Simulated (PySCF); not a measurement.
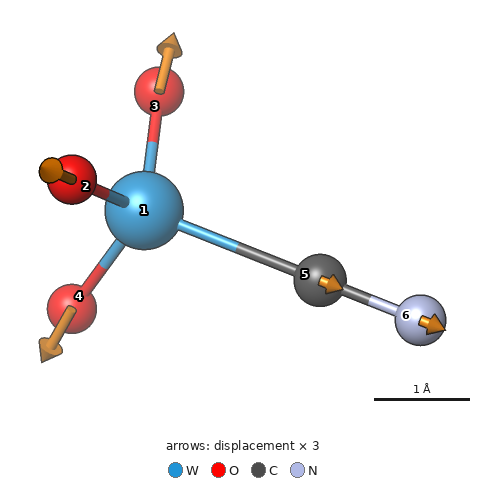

This is a relaxation of WCNO3 (charge −1). The starting structure is drawn; orange arrows show the displacements, magnified 3 times. The two geometries are superimposed by the best rigid fit.

The picture is a ball-and-stick view, seen from a free direction.

The calculation used PySCF 2.14.0, RKS PBE, W def2-SVP with ECP60, O def2-SVP, C def2-SVP, N def2-SVP; non-relativistic Hamiltonian with scalar-relativistic core potentials; density fitting. Settings: symmetry kept (C3v).

### Which element moves most?

Oxygen: up to 0.26 Å, against 0.10 Å for nitrogen.

### What did the optimiser do to the structure, and how much energy did it gain?

The energy falls by 752.7 kJ/mol in 7 geometry steps. Largest force component: 15 eV/Å at the start, 0.0059 eV/Å at the end. The largest moves after the best rigid fit, 0.26 Å, are those of O2, O3 and O4. Largest moves by element: O 0.26 Å, N 0.10 Å, C 0.09 Å, W 0.01 Å. Among the contacts that change: W1–O2 1.510 → 1.761 Å, W1–C5 2.052 → 2.158 Å, C5–N6 1.170 → 1.178 Å. Cost: 63 s on 2 threads of Intel(R) Xeon(R) Processor @ 2.70GHz, on a shared host, peak memory 0.65 GiB.

Limits of the set-up: the basis has no diffuse functions, which an anion needs.
